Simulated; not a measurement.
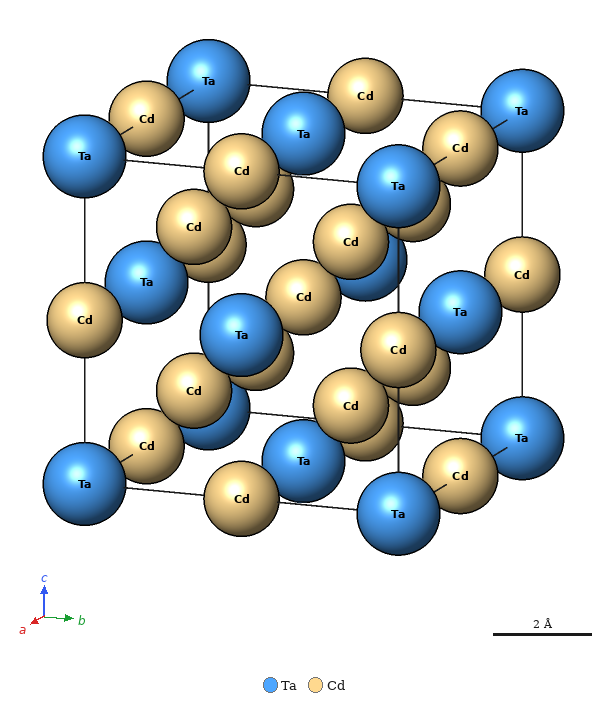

**Figure 1.** The structure (spheres-only view of the cell 4 times as large as that of the calculation, set on its symmetry axes, seen slightly off an axis).

## Single-point calculation, with input and output: TaCd3

The run: single-point calculation of TaCd3 (4 atoms in the cell). Method and program: DFT, PBE, plane waves, PAW, spin-polarised.

The structure was made by swapping elements on the sites of another compound; it need not be a known phase. Figures and captions count atoms from 1; the log counts them from 0 in places.

**The program's output**
```
Engine: dft, aarch64-unknown-linux-gnu
Pseudopotentials: kind: paw
Pseudopotential: Ta, paw, valence charge 13, recommended cutoff 420 eV (normal), Ta.paw
Pseudopotential: Cd, paw, valence charge 20, recommended cutoff 420 eV (normal), Cd.paw
Functional definition: PBE
  parameter kappa = 0.804
  parameter beta = 0.06672455060314922
  exchange = pbe_x(kappa = kappa, mu = beta*pi^2/3)
  correlation = pbe_c(beta = beta)
Crystal: 4 atoms, lattice volume = 81.736 Å³
Basis set: ecut = 420 eV, 1639 PW (Γ), exchange–correlation on 72×72×72 points (8 copies of the dense FFT grid, shifted against one another)
Bands: 44, of which v1, the nominal top of the filled ones, is band 37 counted from 1 (36 counted from 0)
Symmetry: 48 space group operations
Space group: Fm-3m (ITA 225), of the structure as read, at distance tolerance 4.3e-5 Å
k-points: 72 of 1728
Non-local potential: Ta, projectors of the file, l = 0: 3, l = 1: 2, l = 2: 2, l = 3: 1
Non-local potential: Cd, projectors of the file, l = 0: 3, l = 1: 2, l = 2: 2, l = 3: 1
PAW form: soft (Blöchl's): semilocal exchange-correlation on the pseudo side does not see the compensation charge
PAW one-centre angular grid: Ta, 590 points (default); XC on 64 Gauss nodes
PAW one-centre angular grid: Cd, 590 points (default); XC on 64 Gauss nodes
Initial density: superposition of atomic densities (chi_scale 0.1, normalization cell, long waves kept (reshape's long-wave potential 0.00 eV rms))
Initial wavefunctions: pseudopotential atomic-orbital guess
Functional: x = pbe(κ = 0.804, μ = 0.2195149727645171), c = pbe(β = 0.06672455060314922)
SCF iter   1: F=—  HF=-34694.339269 eV  |F-HF|=—  |Δ(HF+E_count)|=         —  Δρ=2.65e-2 (↑2.65e-2 ↓2.65e-2)  dr2=4.23e0  dr2_m=0.00e0  M=0.000 μB ∫|m|=0.000 μB  β_m=0.30  ethr=3.10e-3  ⟨swp⟩=5.9  Hψ=10298  notcnv=0
preconditioner: auto → Kerker (q_TF=auto, 2.677 Å⁻¹)  [metal: Δε(μ)=0.005 eV  Ē_g=9.435 eV  σ=0.100 eV  W_gap=0.03  n_scr=26 (ndim 8)  ℏωp=26.3 eV  f_vac=0.000  D(μ)=6.35/eV (n_scr^D=64)]
spin=Collinear: Kerker preconditioning applied to the charge; magnetization (m = ρ↑ − ρ↓) channel mixes plain (no charge-response kernel on spin).
SCF iter   2: F=—  HF=-34693.765743 eV  |F-HF|=—  |Δ(HF+E_count)|=   5.74e-1  Δρ=1.62e-2 (↑1.62e-2 ↓1.62e-2)  dr2=1.65e0  dr2_m=0.00e0  M=0.000 μB ∫|m|=0.000 μB  β_m=0.53  ethr=3.10e-3  ⟨swp⟩=2.0  Hψ=4080  notcnv=0  defer=120
SCF iter   3: F=—  HF=-34690.607407 eV  |F-HF|=—  |Δ(HF+E_count)|=    3.16e0  Δρ=4.96e-2 (↑4.96e-2 ↓3.72e-2)  dr2=7.77e-1  dr2_m=1.37e0  M=4.153 μB ∫|m|=4.153 μB  ethr=2.26e-3  ⟨swp⟩=2.1  Hψ=4898  notcnv=0  defer=120
Mixer restart at iter 3: flushing history
SCF iter   4: F=—  HF=-34693.060872 eV  |F-HF|=—  |Δ(HF+E_count)|=         —  Δρ=1.69e-2 (↑1.33e-2 ↓1.69e-2)  dr2=3.04e-1  dr2_m=1.38e-1  M=2.351 μB ∫|m|=2.449 μB  β_m=0.53  ethr=1.06e-3  ⟨swp⟩=4.1  Hψ=14488  notcnv=0  defer=242
SCF iter   5: F=—  HF=-34693.173755 eV  |F-HF|=—  |Δ(HF+E_count)|=   1.13e-1  Δρ=1.10e-2 (↑1.05e-2 ↓1.10e-2)  dr2=5.16e-2  dr2_m=7.69e-2  M=1.995 μB ∫|m|=2.139 μB  β_m=0.76  ethr=4.17e-4  ⟨swp⟩=2.0  Hψ=7729  notcnv=0  defer=265
SCF iter   6: F=—  HF=-34693.312290 eV  |F-HF|=—  |Δ(HF+E_count)|=   1.39e-1  Δρ=6.08e-3 (↑6.08e-3 ↓4.71e-3)  dr2=1.10e-2  dr2_m=1.98e-2  M=1.453 μB ∫|m|=1.647 μB  β_m=0.88  ethr=7.07e-5  ⟨swp⟩=2.0  Hψ=10216  notcnv=0  defer=286
SCF iter   7: F=—  HF=-34693.361793 eV  |F-HF|=—  |Δ(HF+E_count)|=   4.95e-2  Δρ=1.74e-3 (↑1.74e-3 ↓1.34e-3)  dr2=8.54e-4  dr2_m=1.64e-3  M=1.099 μB ∫|m|=1.238 μB  β_m=0.94  ethr=1.50e-5  ⟨swp⟩=2.4  Hψ=11499  notcnv=0  defer=286
SCF iter   8: F=—  HF=-34693.367159 eV  |F-HF|=—  |Δ(HF+E_count)|=   5.37e-3  Δρ=7.07e-4 (↑7.07e-4 ↓6.32e-4)  dr2=1.33e-4  dr2_m=2.77e-4  M=0.981 μB ∫|m|=1.080 μB  β_m=0.97  ethr=1.17e-6  ⟨swp⟩=2.3  Hψ=11578  notcnv=0  defer=264
SCF iter   9: F=—  HF=-34693.368044 eV  |F-HF|=—  |Δ(HF+E_count)|=   8.85e-4  Δρ=2.80e-4 (↑2.40e-4 ↓2.80e-4)  dr2=6.09e-5  dr2_m=3.85e-5  M=0.921 μB ∫|m|=1.002 μB  β_m=0.99  ethr=1.82e-7  ⟨swp⟩=2.8  Hψ=11799  notcnv=0  defer=260
SCF iter  10: F=—  HF=-34693.368165 eV  |F-HF|=—  |Δ(HF+E_count)|=   1.21e-4  Δρ=6.53e-5 (↑6.07e-5 ↓6.53e-5)  dr2=6.73e-6  dr2_m=1.54e-6  M=0.885 μB ∫|m|=0.959 μB  β_m=0.99  ethr=8.35e-8  ⟨swp⟩=2.4  Hψ=11162  notcnv=0  defer=268
SCF iter  11: F=—  HF=-34693.368170 eV  |F-HF|=—  |Δ(HF+E_count)|=   4.26e-6  Δρ=1.78e-5 (↑1.78e-5 ↓8.48e-6)  dr2=5.09e-7  dr2_m=6.56e-8  M=0.887 μB ∫|m|=0.962 μB  β_m=1.00  ethr=9.21e-9  ⟨swp⟩=2.0  Hψ=10282  notcnv=0  defer=270
SCF iter  12: F=—  HF=-34693.368170 eV  |F-HF|=—  |Δ(HF+E_count)|=   2.64e-8  Δρ=6.57e-6 (↑6.57e-6 ↓5.93e-6)  dr2=2.05e-8  dr2_m=2.59e-8  M=0.888 μB ∫|m|=0.963 μB  β_m=1.00  ethr=1.37e-10  ⟨swp⟩=7.0  Hψ=26519  notcnv=0
SCF iter  13: F=—  HF=-34693.368170 eV  |F-HF|=—  |Δ(HF+E_count)|=   9.11e-8  Δρ=2.25e-6 (↑1.93e-6 ↓2.25e-6)  dr2=4.03e-9  dr2_m=1.91e-9  M=0.887 μB ∫|m|=0.962 μB  β_m=0.98  ethr=2.81e-11  ⟨swp⟩=4.0  Hψ=17651  notcnv=0
SCF iter  14: F=-34693.368170 eV  HF=-34693.368170 eV  |F-HF|=6.55e-10  |Δ(HF+E_count)|=   5.78e-9  Δρ=8.05e-7 (↑8.05e-7 ↓6.33e-7)  dr2=1.13e-9  dr2_m=1.80e-10  M=0.887 μB ∫|m|=0.961 μB  ethr=5.52e-12  ⟨swp⟩=3.0  Hψ=15024  notcnv=0
SCF 1 converged in 14 iterations: F = -34693.368170 eV  dr2 = 1.13e-9
  greatest PAW one-centre occupation: 1.000 electrons in one spin orbital (limit 2), on the Cd atom at site 3 (counted from 0), in its partial waves of l = 0
```

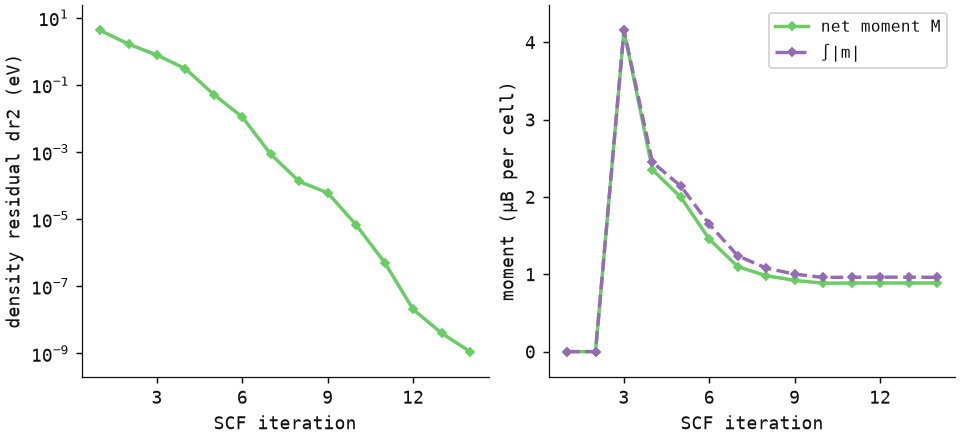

**Figure 2.** Convergence of the self-consistent field: density residual dr2 and magnetic moment against the SCF iteration. The residual falls at every step. The net moment goes from 0.0 to 0.9 μB per cell, with excursions between 0.0 and 4.2 on the way.

```
SCF converged after 14 iterations
Magnetization: 0.8866 μB (36.9433 up, 36.0567 down)
Absolute magnetization: 0.9627 μB (∫|ρ↑−ρ↓|, with the PAW one-centre terms)
Spin contamination: 0.0086 ħ² per cell (⟨S²⟩ above its minimum at these occupations)
Per-site moments (μB) at R_I (Å): [(0.6320803376458993, 1.230500526561269), (-0.006613292254299762, 1.2305005265612687), (0.017845205693195403, 1.230500526561269), (0.017845205693195615, 1.2305005265612687)]
Free energy (F): -34693.368170 eV
Harris-Foulkes:  -34693.368170 eV  (|F-HF|=6.55e-10)
Internal energy: -34693.346459 eV  (E = F + TS)
E sigma→0 (E₀):  -34693.357315 eV
Entropy (-TS):   -0.021711 eV (-5.428 meV/atom)
Fermi energy:    16.071030 eV
--- Per-component energies (eV) ---
  E_band       = -1250.534012
  E_kinetic    = 1878.092661
  E_local      = -9386.030797  (includes V_loc(G=0)·N_el)
  E_nonlocal   = 109.255687
  E_hartree    = 4370.366007
  E_xc         = -749.529509
  E_vxc        = -870.321352  (∫ρ·V_xc dr)
  E_paw        = -20639.672884  (= ΣΔE_a)
  E_vpaw       = -1722.262946  (= ΣTr[D̂ρ^β])
  E_aug_tail   = 0.000211  (compensation charges beyond the density's cutoff)
  E_ewald      = -10275.827835
  E_smearing   = -0.021711  (= −TS)
  E_closure    = 0.000000  (closes the sum)
  Σ components = -34693.368170   (vs F -34693.368170, Δ=0.00e0)
--- Forces (eV/Å), atoms counted from 1 ---
  atom   1  Ta    -0.00000000     0.00000000    -0.00000000
  atom   2  Cd     0.00000000    -0.00000000     0.00000000
  atom   3  Cd     0.00000000     0.00000000     0.00000000
  atom   4  Cd    -0.00000000     0.00000000    -0.00000000
  max |Σ_I F_I| component: 9.25e-18 eV/Å
--- Stress (GPa, compression-positive) ---
        0.175988       0.000000       0.000000
        0.000000       0.175988      -0.000000
       -0.000000       0.000000       0.175988
  P = ⅓ Tr σ = 0.1760 GPa (1.760 kbar)
--- Band table (eV; the first three rows and the last of 144) ---
  k-point 0 ↑: bands = ["-87.0928", "-86.9225", "-86.9220", "-52.6893", "-48.1435", "-48.1435", "-48.1435", "-47.9684", "-47.9684", "-47.9684", "-47.9632", "-47.9632", "-47.9632", "-19.2233", "-19.2233", "-19.2233", "6.3565", "6.3565", "6.6998", "6.6998", "6.6998", "6.8470", "6.8470", "6.8470", "6.9137", "7.4478", "7.4478", "7.4952", "7.4952", "7.4952", "7.6073", "7.6073", "14.3873", "14.3873", "14.3873", "16.2446", "16.2446", "17.3202", "18.7360", "18.7987", "18.7987", "18.7987", "20.7430", "20.7430"]
  k-point 1 ↑: bands = ["-87.0928", "-86.9225", "-86.9220", "-52.6893", "-48.1435", "-48.1435", "-48.1435", "-47.9683", "-47.9683", "-47.9682", "-47.9633", "-47.9632", "-47.9632", "-19.2235", "-19.2233", "-19.2233", "6.3753", "6.3753", "6.6535", "6.6801", "6.6801", "6.8666", "6.8666", "6.8954", "6.9957", "7.4426", "7.4426", "7.4799", "7.4799", "7.4825", "7.6134", "7.6134", "14.1087", "14.4040", "14.4040", "16.1340", "16.1340", "17.5527", "17.9281", "18.9707", "18.9707", "19.6844", "20.1204", "20.5456"]
  k-point 2 ↑: bands = ["-87.0928", "-86.9225", "-86.9221", "-52.6893", "-48.1436", "-48.1436", "-48.1434", "-47.9680", "-47.9680", "-47.9678", "-47.9638", "-47.9634", "-47.9634", "-19.2241", "-19.2234", "-19.2234", "6.4287", "6.4287", "6.5792", "6.6405", "6.6405", "6.9070", "6.9070", "6.9704", "7.2447", "7.4069", "7.4069", "7.4480", "7.4625", "7.4625", "7.6237", "7.6237", "13.4451", "14.4330", "14.4330", "15.9206", "15.9206", "17.1316", "18.0765", "19.3347", "19.3347", "19.3440", "20.1392", "20.1392"]
  k-point 71 ↓: bands = ["-87.0894", "-86.9057", "-86.9057", "-52.4121", "-48.1411", "-48.1403", "-48.1403", "-47.9534", "-47.9516", "-47.9500", "-47.9500", "-47.9482", "-47.9481", "-18.8354", "-18.8354", "-18.8342", "6.5016", "6.5016", "6.5377", "6.5588", "6.7107", "6.9916", "6.9916", "7.1093", "7.1857", "7.3180", "7.3180", "7.3217", "7.5463", "7.5463", "7.7487", "11.3536", "11.7194", "11.7194", "12.3468", "16.0564", "16.0564", "16.4875", "16.6592", "17.6725", "20.4068", "21.6246", "21.6707", "21.6707"]
```

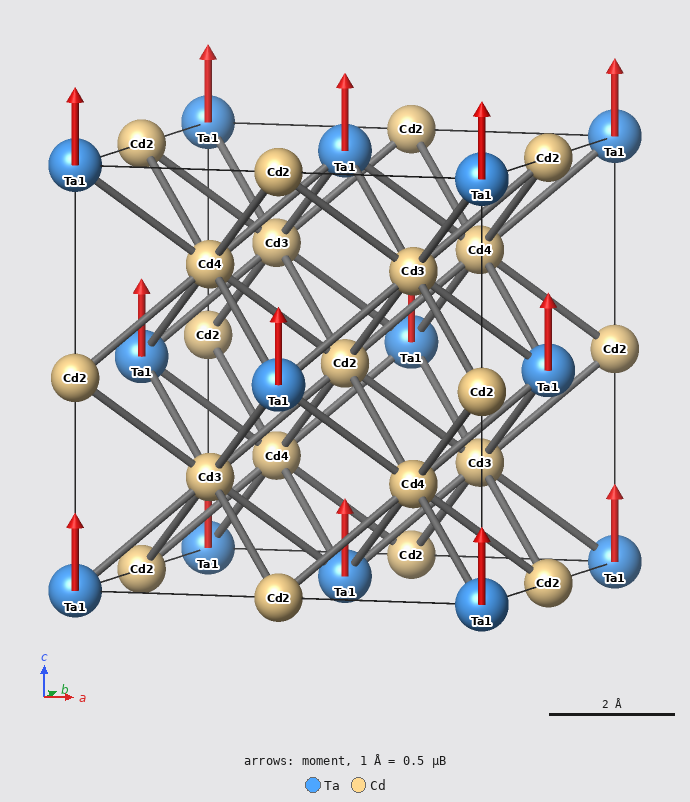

**Figure 3.** Magnetic moments of the sites as red arrows (ball-and-stick view of the cell 4 times as large as that of the calculation, set on its symmetry axes, seen slightly off an axis; atoms are numbered from 1 in the order of the input); small moments hardly show. The run is collinear, so the axis drawn is arbitrary. Site moments: Ta1 (0.63 μB). They are counted near the atoms and needn't add up to the moment of the cell.

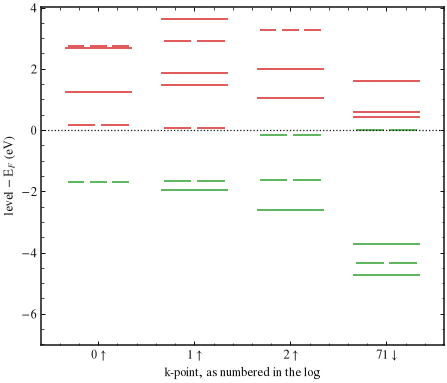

**Figure 4.** Kohn–Sham levels near the Fermi level (dotted) at the few k-points that the log prints; levels within 0.02 eV of each other stand side by side. The system is metallic on the full mesh.

This output came from the following input.

**Input**
```yaml
crystal:
  lattice:
    - [0.0, 3.4445081709, 3.4445081709]
    - [3.4445081709, 0.0, 3.4445081709]
    - [3.4445081709, 3.4445081709, 0.0]
  atoms:
    - { symbol: Ta, position: [0.0, 0.0, 0.0] }
    - { symbol: Cd, position: [0.5, 0.5, 0.5] }
    - { symbol: Cd, position: [0.25, 0.25, 0.25] }
    - { symbol: Cd, position: [0.75, 0.75, 0.75] }
basis:
  ecutwfc: 420
kpoints:
  mp_grid: { grid: [12, 12, 12] }
hamiltonian:
  xc: pbe
scf:
  occupations: { method: gaussian, width: 0.1 }
output:
  forces: true
  eigenvalues: true
  stress: true
magnetization:
  spin_polarized: true
```

Launch command:
```bash
dft run input.yaml --threads 1 --pin off --max-ram 2560MiB --backend cpu --events-out ev --progress --plain --runs-dir out
```

**Key numbers**

| quantity | value |
| --- | --- |
| outcome | converged |
| space group (tolerance 0.01 Å) | Fm-3m (225) |
| electrons treated | 73 |
| free energy | −34693.3682 eV |
| Fermi energy | 16.071 eV |
| gap on the k-point mesh | none (metallic) |
| net moment of the cell | 0.89 μB |
| integrated absolute moment | 0.96 μB |
| pressure | 0.18 GPa |
| largest force (length of the vector) | under 0.001 eV/Å |
| hardware | 1 thread of Arm Neoverse V2, 24 GiB of memory available, shared host |
| wall time | 43 s |
| peak memory | 0.59 GiB |

**Remarks**

Settings chosen away from the usual ones: magnetization set to {"spin_polarized": true}. The program warns: spin is on but no starting moments are given. Spin–orbit coupling is left out, which matters for Ta.
